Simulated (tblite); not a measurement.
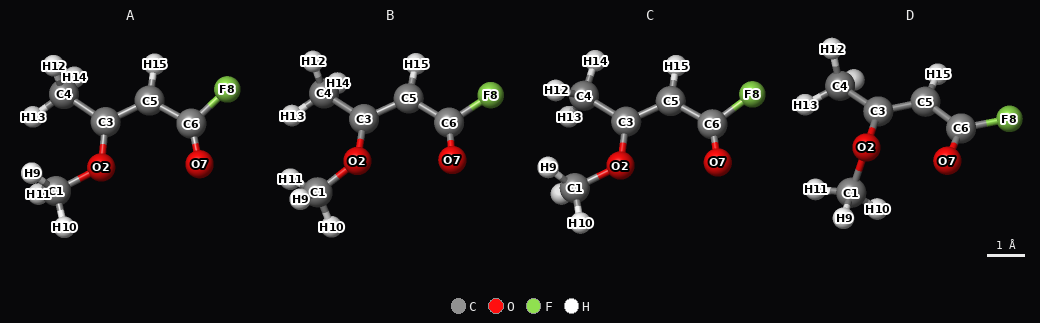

4 geometries from one relaxation of C5H7FO2, in shuffled order. The picture is a ball-and-stick view, seen at a tilt.

Computed with tblite, GFN2-xTB geometry optimisation, gas phase. 

Put them in the order of the run, from the start to the converged end.

Answer. D, B, A, C. They are steps 0, 52, 93, 165, at +104.9 kJ/mol, +19.0 kJ/mol, +8.12 kJ/mol relative to the last. The atom that moves furthest after the best rigid fit is H9 (1.74 Å). By element the largest moves are H 1.74 Å, O 0.97 Å, F 0.70 Å, C 0.47 Å. Near-neighbour distances that change, for instance: C6–O7 1.273 → 1.186 Å, O2–C3 1.401 → 1.332 Å, C4–H14 1.134 → 1.085 Å, C1–H11 1.140 → 1.094 Å. Bond angles that change, for instance: C5–C6–O7 120.3° → 132.2°, C5–C6–F8 120.3° → 109.7°, O2–C1–H10 113.1° → 105.3°. Groups turn about C1–O2 by about 125°, O2–C3 by about 75°, C3–C4 by about 40°. The energy falls by 104.9 kJ/mol in 165 geometry steps.
